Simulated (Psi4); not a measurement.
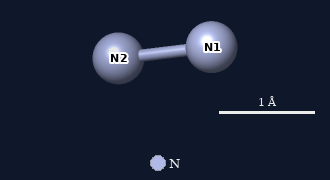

**Figure 1.** The structure as given in the input (ball-and-stick view, seen at a tilt; atoms are numbered from 1 in the order of the input).

## Field calculation, with input and output: N₂

N₂, computed with TPSS/pcseg-1, UKS, dispersion D4, in an applied electric field, ddCOSMO solvent ethanol (Psi4 1.11).

The geometry comes from this level: PBE0-D4/def2-TZVP.

The program's output
```
h
    h
    h

    -----------------------------------------------------------------------

    Memory:     1.5 GiB
    Threads:    1
                ecpint, einsums, f̶o̶r̶t̶e̶, gauxc, gcp, g̶d̶m̶a̶, geometric, g̶p̶u̶_̶d̶f̶c̶c̶,
                i̶n̶t̶e̶g̶r̶a̶t̶o̶r̶x̶x̶, i̶p̶i̶, libefp, m̶d̶i̶, m̶p̶2̶d̶, m̶r̶c̶c̶, ooo,
                o̶p̶e̶n̶f̶e̶r̶m̶i̶o̶n̶p̶s̶i̶4̶, pcmsolver, p̶s̶i̶4̶f̶o̶c̶k̶c̶i̶, p̶s̶i̶x̶a̶s̶,
                p̶y̶e̶i̶n̶s̶u̶m̶s̶, r̶e̶s̶p̶, s̶i̶m̶i̶n̶t̶, s̶n̶s̶m̶p̶2̶,
                v̶2̶r̶d̶m̶_̶c̶a̶s̶s̶c̶f̶

  PCM or DDX continuum solvation does not make use of molecular symmetry: further calculations in C1 point group.

   => Loading Basis Set <=

    Name: PCSEG-1
    Role: ORBITAL
    Keyword: BASIS

   => TPSS-D4(BJ,EEQ)ATM: Empirical Dispersion <=

        a1 =       0.428223
        a2 =       4.542571
       alp =      16.000000
        s6 =       1.000000
        s8 =       1.765964
        s9 =       1.000000
        ga =       3.000000
        gc =       2.000000
        wf =       6.000000

         ---------------------------------------------------------
                                   SCF
                              UKS Reference
                        1 Threads,   1525 MiB Core
         ---------------------------------------------------------

  ==> Geometry <==

    Molecular point group: c1
    Full point group: D_inf_h

    Geometry (in Angstrom), charge = 0, multiplicity = 1:

       Center              X                  Y                   Z               Mass
    ------------   -----------------  -----------------  -----------------  -----------------
         N            0.465500000000    -0.150300000000     0.239800000000    14.003074004430
         N           -0.465500000000     0.150300000000    -0.239800000000    14.003074004430

  Running in c1 symmetry.

  Rotational constants: A = ************  B =      2.02816  C =      2.02816 [cm^-1]
  Rotational constants: A = ************  B =  60802.68807  C =  60802.68807 [MHz]
  Nuclear repulsion =   23.798341769446314

  Charge       = 0
  Multiplicity = 1
  Electrons    = 14
  Nalpha       = 7
  Nbeta        = 7

  ==> Algorithm <==

  SCF Algorithm Type is DF.
  DIIS enabled.
  MOM disabled.
  Fractional occupation disabled.
  Guess Type is SAD.
  Energy threshold   = 1.00e-06
  Density threshold  = 1.00e-06
  Integral threshold = 1.00e-12

  ==> Primary Basis <==

  Basis Set: PCSEG-1
    Blend: PCSEG-1
    Number of shells: 12
    Number of basis functions: 28
    Number of Cartesian functions: 30
    Spherical Harmonics?: true
    Max angular momentum: 2

  ==> DFT Potential <==

   => LibXC <=

    Version 7.1.2

   => Composite Functional: TPSS-D4BJEEQATM <=

    TPSS Meta-GGA XC Functional

    Deriv               =              1
    GGA                 =           TRUE
    Meta                =           TRUE

    Exchange Hybrid     =          FALSE
    MP2 Hybrid          =          FALSE

   => Exchange Functionals <=

    1.0000   XC_MGGA_X_TPSS

   => Correlation Functionals <=

    1.0000   XC_MGGA_C_TPSS

   => LibXC Density Thresholds  <==

    XC_MGGA_C_TPSS:  1.00E-15
    XC_MGGA_X_TPSS:  1.00E-15

   => Molecular Quadrature <=

    Radial Scheme          =       TREUTLER
    Pruning Scheme         =           NONE
    Nuclear Scheme         =       TREUTLER

    Blocking Scheme        =         OCTREE
    BS radius alpha        =              1
    Pruning alpha          =              1
    Radial Points          =             75
    Spherical Points       =            302
    Total Points           =          41984
    Total Blocks           =            386
    Max Points             =            256
    Max Functions          =             28
    Weights Tolerance      =       1.00E-15

   => Loading Basis Set <=

    Name: (PCSEG-1 AUX)
    Role: JKFIT
    Keyword: DF_BASIS_SCF

  +----------------------------------------------------------------+
  |                                                                |
  |                        888      888 Y8b    d8Y                 |
  |                        888      888  Y8b  d8Y                  |
  |                        888      888   Y8888Y                   |
  |                    .d88888  .d88888    Y88Y                    |
  |                   d88  888 d88  888    d88b                    |
  |                   888  888 888  888   d8888b                   |
  |                   Y88b 888 Y88b 888  d8Y  Y8b                  |
  |                     Y88888   Y88888 d8Y    Y8b                 |
  |                                                                |
  |                              |
  |                         Version: 0.7.0                         |
  |                                                                |
  +----------------------------------------------------------------+
    enable_fmm              = True
    eta                     = 0.1
    fmm_local_lmax          = 6
    fmm_multipole_lmax      = 9
    incore                  = False
    jacobi_n_diis           = 20
    lmax                    = 9
    logfile                 =
    maxiter                 = 100
    n_lebedev               = 302
    n_proc                  = 1
    shift                   = -1.0
    solvent_kappa           = 0.0
    solvent_epsilon         = 24.852
    solvent_epsilon_optical = 1.847
    tol                     = 1e-08

    DDX numerical integration setup:

    dft_block_scheme     = ATOMIC
    dft_nuclear_scheme   = BECKE
    dft_pruning_scheme   = ROBUST
    dft_radial_points    = 35
    dft_radial_scheme    = BECKE
    dft_spherical_points = 110

    Cavity sphere setup (in Angstrom):

    Charge       X            Y            Z          Radius
    ------   ----------   ----------   ----------   ----------
      7.00     0.465500    -0.150300     0.239800     2.013000
      7.00    -0.465500     0.150300    -0.239800     2.013000

    Cavity sphere setup (in Bohr):

    Charge       X            Y            Z          Radius
    ------   ----------   ----------   ----------   ----------
      7.00     0.879668    -0.284026     0.453156     3.804019
      7.00    -0.879668     0.284026    -0.453156     3.804019

  ==> Integral Setup <==

  DFHelper Memory: AOs need 0.001 GiB; user supplied 1.035 GiB.
  SCF_SUBTYPE=INCORE selected. In-core MEM_DF algorithm will be used.
  Using in-core AOs.

  ==> MemDFJK: Density-Fitted J/K Matrices <==

    J tasked:                   Yes
    K tasked:                    No
    wK tasked:                   No
    Memory [MiB]:              1059
    Algorithm:                 Core
    Schwarz Cutoff:           1E-12
    Mask sparsity (%):       0.0000
    Fitting Condition:        1E-10

   => Auxiliary Basis Set <=

  Basis Set: (PCSEG-1 AUX)
    Blend: DEF2-UNIVERSAL-JKFIT
    Number of shells: 50
    Number of basis functions: 154
    Number of Cartesian functions: 186
    Spherical Harmonics?: true
    Max angular momentum: 4

  Cached 100.0% of DFT collocation blocks in 0.083 [GiB].

  Perturbing V by -0.005000 mu(y).
  Minimum eigenvalue in the overlap matrix is 6.3197801775E-03.
  Reciprocal condition number of the overlap matrix is 1.9323240437E-03.
    Using symmetric orthogonalization.

  ==> Pre-Iterations <==

  SCF Guess: Superposition of Atomic Densities via on-the-fly atomic UHF (no occupation information).

   -------------------------
    Irrep   Nso     Nmo
   -------------------------
     A         28      28
   -------------------------
    Total      28      28
   -------------------------

  ==> Iterations <==

                           Total Energy        Delta E     RMS |[F,P]|

   @DF-UKS iter SAD:  -109.09638309073856   -1.09096e+02   0.00000e+00
   @DF-UKS iter   1:  -109.46313772645308   -3.66755e-01   1.20462e-02 DIIS/ADIIS
   @DF-UKS iter   2:  -109.48655865270405   -2.34209e-02   9.83967e-03 DIIS/ADIIS
   @DF-UKS iter   3:  -109.52363916584608   -3.70805e-02   1.36629e-03 DIIS/ADIIS
   @DF-UKS iter   4:  -109.52414413010841   -5.04964e-04   4.97884e-04 DIIS/ADIIS
   @DF-UKS iter   5:  -109.52422071506825   -7.65850e-05   2.08543e-05 DIIS
   @DF-UKS iter   6:  -109.52422084640999   -1.31342e-07   1.71563e-06 DIIS
   @DF-UKS iter   7:  -109.52422084741535   -1.00536e-09   5.87728e-07 DIIS
  Energy and wave function converged.

  ==> Post-Iterations <==

   Electrons on quadrature grid:
      Nalpha   =    7.0000004140 ; deviation = 4.140e-07
      Nbeta    =    7.0000004140 ; deviation = 4.140e-07
      Ntotal   =   14.0000008280 ; deviation = 8.280e-07

   @Spin Contamination Metric:  -1.243449788E-14
   @S^2 Expected:                0.000000000E+00
   @S^2 Observed:               -1.243449788E-14
   @S   Expected:                0.000000000E+00
   @S   Observed:                0.000000000E+00

    Orbital Energies [Eh]
    ---------------------

    Alpha Occupied:

       1A    -14.191438     2A    -14.190095     3A     -1.060369
       4A     -0.502802     5A     -0.426827     6A     -0.426786
       7A     -0.377078

    Alpha Virtual:

       8A     -0.054089     9A     -0.054083    10A      0.342522
      11A      0.525764    12A      0.542753    13A      0.542867
      14A      0.664206    15A      0.684324    16A      0.684357
      17A      0.798290    18A      1.276122    19A      1.600068
      20A      1.600094    21A      1.644558    22A      1.644561
      23A      2.100019    24A      2.100073    25A      2.540267
      26A      2.797157    27A      2.797159    28A      3.014763

    Beta Occupied:

       1A    -14.191438     2A    -14.190095     3A     -1.060369
       4A     -0.502802     5A     -0.426827     6A     -0.426786
       7A     -0.377078

    Beta Virtual:

       8A     -0.054089     9A     -0.054083    10A      0.342522
      11A      0.525764    12A      0.542753    13A      0.542867
      14A      0.664206    15A      0.684324    16A      0.684357
      17A      0.798290    18A      1.276122    19A      1.600068
      20A      1.600094    21A      1.644558    22A      1.644561
      23A      2.100019    24A      2.100073    25A      2.540267
      26A      2.797157    27A      2.797159    28A      3.014763

    Final Occupation by Irrep:
              A
    DOCC [     7 ]
    SOCC [     0 ]
    NA   [     7 ]
    NB   [     7 ]

  @DF-UKS Final Energy:  -109.52422084741535

   => Energetics <=

    Nuclear Repulsion Energy =             23.7983417694463135
    One-Electron Energy =                -194.8515767494642432
    Two-Electron Energy =                  75.2621852109689087
    DFT Exchange-Correlation Energy =     -13.7321448337704037
    Empirical Dispersion Energy =          -0.0004956337852380
    VV10 Nonlocal Energy =                  0.0000000000000000
    DD Solvation Energy =                 -0.0005306108106928
    Total Energy =                       -109.5242208474153500

  UHF NO Occupations:
  HONO-2 :    5  A 2.0000000
  HONO-1 :    6  A 2.0000000
  HONO-0 :    7  A 2.0000000
  LUNO+0 :    8  A 0.0000000
  LUNO+1 :    9  A 0.0000000
  LUNO+2 :   10  A 0.0000000
  LUNO+3 :   11  A 0.0000000

Computation Completed

Properties will be evaluated at   0.000000,   0.000000,   0.000000 [a0]

Properties computed using the SCF density matrix

 Multipole Moments:

 ------------------------------------------------------------------------------------
     Multipole            Electronic (a.u.)      Nuclear  (a.u.)        Total (a.u.)
 ------------------------------------------------------------------------------------

 L = 1.  Multiply by 2.5417464519 to convert [e a0] to [Debye]
 Dipole X            :         -0.0116215            0.0000000           -0.0116215
 Dipole Y            :          0.0365334            0.0000000            0.0365334
 Dipole Z            :         -0.0059884            0.0000000           -0.0059884
 Magnitude           :                                                    0.0388022

 ------------------------------------------------------------------------------------

	total time  =          6 seconds =       0.10 minutes
```

Standard output
```
total energy -109.52422085 hartree = -2980.30585 eV
```

This output came from the following input.

The input (run.py)
```python
import psi4

psi4.set_memory('1600 MB')
psi4.set_num_threads(1)
psi4.set_output_file('run.log', False)

with open('n2.xyz') as f:
    atoms = ''.join(f.readlines()[2:])
m = psi4.geometry('0 1\n' + atoms + 'symmetry c1\nno_reorient\nno_com')

psi4.set_options({
    'basis': 'pcseg-1',
    'reference': 'uks',
    'scf_type': 'df',
    'perturb_h': True,
    'perturb_with': 'dipole',
    'perturb_dipole': [0.0, -0.005, 0.0],
    'ddx': True,
    'ddx_model': 'cosmo',
    'ddx_solvent': 'ethanol',
    'ddx_radii_set': 'uff',
})

e = psi4.energy('tpss-d4', molecule=m)
print(f'total energy {e:.8f} hartree = {e * 27.211386:.5f} eV')
```

File n2.xyz
```
2
N2
N      0.465500    -0.150300     0.239800
N     -0.465500     0.150300    -0.239800
```

Run as:
```bash
python run.py
```

Summary

- outcome: converged
- total energy: −109.524221 hartree
- dispersion energy: −0.000496 hartree
- solvation energy: −0.000531 hartree
- basis functions: 28
- HOMO: −10.26 eV
- LUMO: −1.47 eV
- dipole moment: 0.10 D
- hardware: 1 thread of Intel Xeon @ 2.50GHz (Skylake/Cascade Lake), 192 GiB of memory available, shared host
- wall time: 8.4 s
- peak memory: 0.3 GiB
